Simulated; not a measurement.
**Geometry relaxation, with input and output: Sc₃B₂N (part 1 of 2)**

System: Sc₃B₂N (I4/mmm, 6 atoms in the cell).
Method: DFT, PBE, plane waves, PAW, no spin polarisation.

The structure was made by a generator, so it may or may not be a known phase. Some settings of this run were made unusual or wrong on purpose. Figures and captions count atoms from 1; the log counts them from 0 in places.

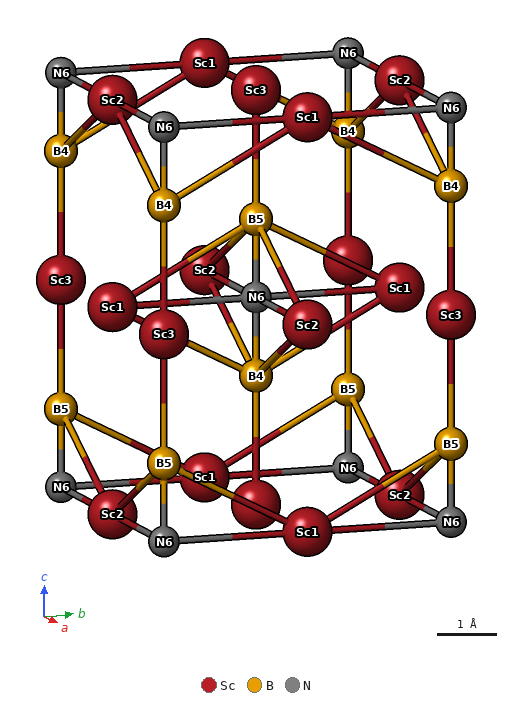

*The starting structure (ball-and-stick view of the cell 2 times as large as that of the calculation, set on its symmetry axes, seen slightly off an axis; atoms are numbered from 1 in the order of the input).*

**Input**
```yaml
crystal:
  lattice:
    - [-2.6208771319, 2.6208771319, 3.6278854755]
    - [2.6208771319, -2.6208771319, 3.6278854755]
    - [2.6208771319, 2.6208771319, -3.6278854755]
  atoms:
    - { symbol: Sc, position: [0.5, 0.0, 0.5] }
    - { symbol: Sc, position: [0.0, 0.5, 0.5] }
    - { symbol: Sc, position: [0.5, 0.5, 0.0] }
    - { symbol: B, position: [0.8112393539, 0.8112393539, 0.0] }
    - { symbol: B, position: [0.1887606461, 0.1887606461, 0.0] }
    - { symbol: "N", position: [0.0, 0.0, 0.0] }
basis:
  ecutwfc: 420
kpoints:
  mp_grid: { grid: [10, 10, 10] }
hamiltonian:
  xc: pbe
scf:
  occupations: { method: methfessel_paxton, width: 2.0 }
  max_iter: 50
output:
  forces: true
  eigenvalues: true
  stress: true
relax:
  adjacent_minimum: "off"
  f_tol: 0.01
  max_steps: 80
  cell: { stress_tol: 0.05 }
```

Hardware: 1 thread of Intel Xeon (Granite Rapids), 192 GiB of memory available, shared host.

Run as:
```bash
dft run input.yaml --threads 1 --pin off --max-ram 2560MiB --backend cpu --events-out ev --progress --plain --runs-dir out
```

**Output**
```
The last accepted step is kept in [file] (removed where the run ends without a failure and the disk answers)
band count auto-derived: 38 (N_el = 44.0; filled up to band 22; 28 by the electrons, moments and atoms)
Engine: dft, x86_64-unknown-linux-gnu
Pseudopotentials: kind: paw
Pseudopotential: Sc, paw, valence charge 11, recommended cutoff 420 eV (normal), Sc.paw
Pseudopotential: B, paw, valence charge 3, recommended cutoff 420 eV (normal), B.paw
Pseudopotential: N, paw, valence charge 5, recommended cutoff 420 eV (normal), N.paw
Functional definition: PBE
  parameter kappa = 0.804
  parameter beta = 0.06672455060314922
  exchange = pbe_x(kappa = kappa, mu = beta*pi^2/3)
  correlation = pbe_c(beta = beta)
Crystal: 6 atoms, lattice volume = 99.680 Å³
Basis set: ecut = 420 eV, 1941 PW (Γ), exchange–correlation on 72×72×72 points (8 copies of the dense FFT grid, shifted against one another)
Bands: 38, of which v1, the nominal top of the filled ones, is band 22 counted from 1 (21 counted from 0)
Symmetry: 16 space group operations
Space group: I4/mmm (ITA 139), of the structure as read, at distance tolerance 4.6e-5 Å
k-points: 102 of 1000
Non-local potential: Sc, projectors of the file, l = 0: 3, l = 1: 2, l = 2: 3, l = 3: 1
Non-local potential: B, projectors of the file, l = 0: 2, l = 1: 2, l = 2: 1
Non-local potential: N, projectors of the file, l = 0: 2, l = 1: 2, l = 2: 1
PAW form: soft (Blöchl's): semilocal exchange-correlation on the pseudo side does not see the compensation charge
PAW one-centre angular grid: Sc, 590 points (default); XC on 64 Gauss nodes
PAW one-centre angular grid: B, 110 points (default); XC on 64 Gauss nodes
PAW one-centre angular grid: N, 110 points (default); XC on 64 Gauss nodes
Initial density: superposition of atomic densities (neutral atoms: chi_scale 0, normalization atom), corrected by the library's trained network
Initial wavefunctions: pseudopotential atomic-orbital guess
Functional: x = pbe(κ = 0.804, μ = 0.2195149727645171), c = pbe(β = 0.06672455060314922)
SCF iter   1: F=—  HF=-7100.728687 eV  |F-HF|=—  |Δ(HF+E_count)|=         —  Δρ=8.29e-3  dr2=8.77e-2  ethr=1.77e-3  ⟨swp⟩=8.6  Hψ=39376  notcnv=0
automatic band count: the SCF goes on with 54 bands, as 38 were too few: the levels above may hold too much charge
preconditioner: auto → Kerker (q_TF=auto, 2.381 Å⁻¹)  [metal: Δε(μ)=0.002 eV  Ē_g=10.966 eV  σ=2.000 eV  W_gap=0.00  n_scr=14 (ndim 8)  ℏωp=15.8 eV  f_vac=0.000  D(μ)=4.89/eV (n_scr^D=58)]
SCF iter   2: F=—  HF=-7100.717065 eV  |F-HF|=—  |Δ(HF+E_count)|=   1.16e-2  S|Δr|=    0.00e0  Δρ=4.41e-3  dr2=2.81e-2  ethr=1.99e-4  ⟨swp⟩=1.0  Hψ=6426  notcnv=0
SCF iter   3: F=—  HF=-7100.713024 eV  |F-HF|=—  |Δ(HF+E_count)|=   4.04e-3  S|Δr|=    0.00e0  Δρ=7.52e-4  dr2=6.36e-4  ethr=6.38e-5  ⟨swp⟩=1.0  Hψ=5073  notcnv=0
SCF iter   4: F=—  HF=-7100.713021 eV  |F-HF|=—  |Δ(HF+E_count)|=   2.65e-6  S|Δr|=    0.00e0  Δρ=1.71e-4  dr2=3.20e-5  ethr=1.45e-6  ⟨swp⟩=2.7  Hψ=6042  notcnv=0
SCF iter   5: F=—  HF=-7100.713014 eV  |F-HF|=—  |Δ(HF+E_count)|=   7.35e-6  S|Δr|=    0.00e0  Δρ=4.64e-5  dr2=2.99e-6  ethr=7.27e-8  ⟨swp⟩=2.0  Hψ=5921  notcnv=0
SCF iter   6: F=—  HF=-7100.713014 eV  |F-HF|=—  |Δ(HF+E_count)|=   2.87e-8  S|Δr|=    0.00e0  Δρ=1.44e-5  dr2=4.44e-7  ethr=6.81e-9  ⟨swp⟩=1.9  Hψ=5732  notcnv=0
SCF iter   7: F=-7100.713013 eV  HF=-7100.713013 eV  |F-HF|=3.85e-9  |Δ(HF+E_count)|=   6.74e-8  S|Δr|=    0.00e0  Δρ=2.87e-6  dr2=1.15e-8  ethr=2.27e-10  ⟨swp⟩=9.8  Hψ=21214  notcnv=0
SCF 1 converged in 7 iterations: F = -7100.713013 eV  dr2 = 1.15e-8
  greatest PAW one-centre occupation: 0.998 electrons in one spin orbital (limit 2), on the Sc atom at site 2 (counted from 0), in its partial waves of l = 0
relax step   1: F+E_penalty+E_count = -7100.71301346 eV  Δ(F+E_penalty+E_count) = +0.000e0 eV  max|allowed force component| = 9.084e-2 eV/Å  Δτ_max = 0.0000 Å  P = -0.108 GPa  Ω = 99.680 Å³  (7 SCF iters, dr2 threshold 1.00e-7 eV, accepted)
Crystal: 6 atoms, lattice volume = 99.608 Å³
Bands: 54, of which v1, the nominal top of the filled ones, is band 22 counted from 1 (21 counted from 0)
Initial density: handed on by an earlier stage of this run
Initial wavefunctions: those handed on with the density
iter 1 solved again at ethr=3.24e-6 eV; its pass at ethr=3.10e-3 eV (dr2=1.43e-3 eV) is discarded
SCF iter   1: F=—  HF=-7100.714433 eV  |F-HF|=—  |Δ(HF+E_count)|=         —  Δρ=9.63e-4  dr2=1.51e-3  ethr=3.24e-6  ⟨swp⟩=3.0  Hψ=24677  notcnv=0
preconditioner: auto → Kerker (q_TF=auto, 2.381 Å⁻¹)  [metal: Δε(μ)=0.001 eV  Ē_g=10.913 eV  σ=2.000 eV  W_gap=0.00  n_scr=14 (ndim 8)  ℏωp=15.8 eV  f_vac=0.000  D(μ)=4.91/eV (n_scr^D=58)]
SCF iter   2: F=—  HF=-7100.714228 eV  |F-HF|=—  |Δ(HF+E_count)|=   2.05e-4  S|Δr|=    0.00e0  Δρ=5.40e-4  dr2=5.13e-4  ethr=3.24e-6  ⟨swp⟩=1.0  Hψ=5508  notcnv=0
SCF iter   3: F=—  HF=-7100.714112 eV  |F-HF|=—  |Δ(HF+E_count)|=   1.15e-4  S|Δr|=    0.00e0  Δρ=7.90e-5  dr2=1.16e-5  ethr=1.16e-6  ⟨swp⟩=1.0  Hψ=5508  notcnv=0
SCF iter   4: F=—  HF=-7100.714110 eV  |F-HF|=—  |Δ(HF+E_count)|=   1.67e-6  S|Δr|=    0.00e0  Δρ=2.16e-5  dr2=9.40e-7  ethr=2.64e-8  ⟨swp⟩=1.5  Hψ=5779  notcnv=0
SCF iter   5: F=-7100.714110 eV  HF=-7100.714110 eV  |F-HF|=1.96e-8  |Δ(HF+E_count)|=   1.73e-7  S|Δr|=    0.00e0  Δρ=5.06e-6  dr2=4.65e-8  ethr=1.36e-9  ⟨swp⟩=5.6  Hψ=16950  notcnv=0
SCF 2 converged in 5 iterations: F = -7100.714110 eV  dr2 = 4.65e-8
relax step   2: F+E_penalty+E_count = -7100.71411026 eV  Δ(F+E_penalty+E_count) = -1.097e-3 eV  max|allowed force component| = 2.408e-2 eV/Å  Δτ_max = 0.0047 Å  P = +0.065 GPa  Ω = 99.608 Å³  energy of the carried Pulay correction = +6.533e-5 eV  (5 SCF iters, dr2 threshold 6.00e-7 eV, accepted)
Crystal: 6 atoms, lattice volume = 99.693 Å³
iter 1 solved again at ethr=1.91e-7 eV; its pass at ethr=3.10e-3 eV (dr2=8.39e-5 eV) is discarded
SCF iter   1: F=—  HF=-7100.714115 eV  |F-HF|=—  |Δ(HF+E_count)|=         —  Δρ=2.07e-4  dr2=8.42e-5  ethr=1.91e-7  ⟨swp⟩=2.5  Hψ=21110  notcnv=0
preconditioner: auto → Kerker (q_TF=auto, 2.381 Å⁻¹)  [metal: Δε(μ)=0.004 eV  Ē_g=10.903 eV  σ=2.000 eV  W_gap=0.00  n_scr=14 (ndim 8)  ℏωp=15.8 eV  f_vac=0.000  D(μ)=4.92/eV (n_scr^D=58)]
SCF iter   2: F=—  HF=-7100.714105 eV  |F-HF|=—  |Δ(HF+E_count)|=   1.04e-5  S|Δr|=    0.00e0  Δρ=1.21e-4  dr2=3.23e-5  ethr=1.91e-7  ⟨swp⟩=1.0  Hψ=5508  notcnv=0
SCF iter   3: F=—  HF=-7100.714092 eV  |F-HF|=—  |Δ(HF+E_count)|=   1.27e-5  S|Δr|=    0.00e0  Δρ=1.52e-5  dr2=4.45e-7  ethr=7.33e-8  ⟨swp⟩=1.0  Hψ=5508  notcnv=0
SCF iter   4: F=-7100.714092 eV  HF=-7100.714092 eV  |F-HF|=1.26e-8  |Δ(HF+E_count)|=   6.83e-8  S|Δr|=    0.00e0  Δρ=4.28e-6  dr2=3.12e-8  ethr=1.55e-10  ⟨swp⟩=4.4  Hψ=14199  notcnv=0
SCF 3 converged in 4 iterations: F = -7100.714092 eV  dr2 = 3.12e-8
relax step   3: F+E_penalty+E_count = -7100.71409222 eV  Δ(F+E_penalty+E_count) = +1.804e-5 eV  max|allowed force component| = 3.621e-3 eV/Å  Δτ_max = 0.0009 Å  P = +0.004 GPa  Ω = 99.693 Å³  energy of the carried Pulay correction = -1.222e-5 eV  (4 SCF iters, dr2 threshold 6.84e-8 eV, accepted)
Initial wavefunctions: pseudopotential atomic-orbital guess (no wavefunctions were taken with the density)
iter 1 solved again at ethr=1.46e-8 eV; its pass at ethr=3.10e-3 eV (dr2=6.43e-6 eV) is discarded
SCF iter   1: F=—  HF=-7100.714170 eV  |F-HF|=—  |Δ(HF+E_count)|=         —  Δρ=9.84e-6  dr2=4.15e-8  ethr=1.46e-8  ⟨swp⟩=6.2  Hψ=42807  notcnv=0
preconditioner: auto → Kerker (q_TF=auto, 2.381 Å⁻¹)  [metal: Δε(μ)=0.005 eV  Ē_g=10.903 eV  σ=2.000 eV  W_gap=0.00  n_scr=14 (ndim 8)  ℏωp=15.8 eV  f_vac=0.000  D(μ)=4.92/eV (n_scr^D=58)]
SCF iter   2: F=—  HF=-7100.714160 eV  |F-HF|=—  |Δ(HF+E_count)|=   9.53e-6  S|Δr|=    0.00e0  Δρ=5.57e-6  dr2=2.01e-8  ethr=9.43e-11  ⟨swp⟩=2.0  Hψ=7400  notcnv=0
SCF iter   3: F=—  HF=-7100.714161 eV  |F-HF|=—  |Δ(HF+E_count)|=   2.34e-8  S|Δr|=    0.00e0  Δρ=1.06e-6  dr2=1.30e-9  ethr=4.57e-11  ⟨swp⟩=2.8  Hψ=6789  notcnv=0
SCF iter   4: F=-7100.714161 eV  HF=-7100.714161 eV  |F-HF|=1.27e-11  |Δ(HF+E_count)|=  6.51e-10  S|Δr|=    0.00e0  Δρ=2.13e-7  dr2=2.91e-11  ethr=1.00e-12  ⟨swp⟩=3.0  Hψ=15769  notcnv=0
SCF 4 converged in 4 iterations: F = -7100.714161 eV  dr2 = 2.91e-11
relax step   4: F+E_penalty+E_count = -7100.71416051 eV  Δ(F+E_penalty+E_count) = -6.828e-5 eV  max|allowed force component| = 3.561e-3 eV/Å  Δτ_max = 0.0000 Å  P = +0.005 GPa  Ω = 99.693 Å³  stress off target by 3.33e-2 GPa  SCF on the basis re-selected at this cell (its energy is not comparable with the rows above)  (4 SCF iters)
```

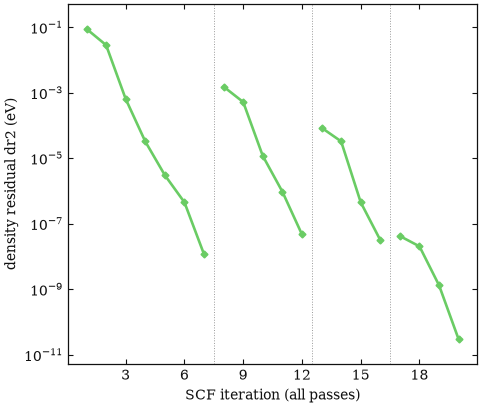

*Convergence of the self-consistent field: density residual dr2 against the SCF iteration. The dotted lines part the SCF passes of the relaxation: geometry steps, rejected trials and re-solves on a re-selected basis.*

The passes take 7, 5, 4 and 4 iterations.

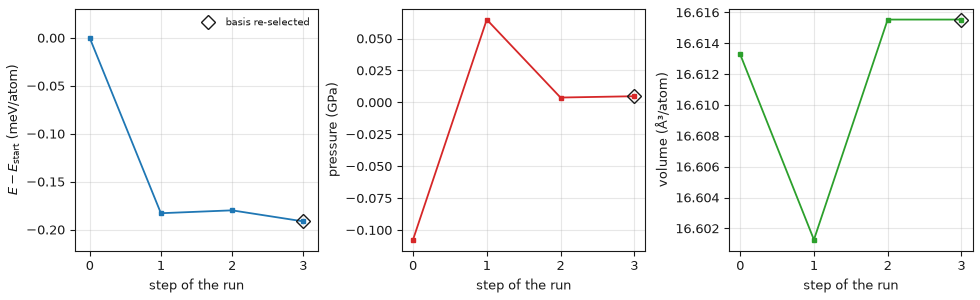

*Progress of the relaxation, step by step (the first geometry is step 0 here and step 1 in the log).*

The atoms keep their places relative to the cell (all moves are under 0.005 Å). Distances before and after: Sc3–B4 2.258 → 2.248 Å. The space group stays I4/mmm (No. 139). After 2 geometry steps the energy has fallen by 0.2 meV per atom. Largest force component: 0.091 eV/Å at the start, 0.0036 eV/Å at the end. The pressure goes from −0.11 to 0.00 GPa. A last SCF at the same geometry on a re-selected plane-wave basis shifts the energy by next to nothing (0.0 meV per atom). (Atoms are counted from 1 in the order of the input.)

The run behind this (6 atoms in its input) took 49 s of wall time on one thread of Intel Xeon 6975P-C (Granite Rapids). The machine was shared, so the time is rough. The program was a development build.
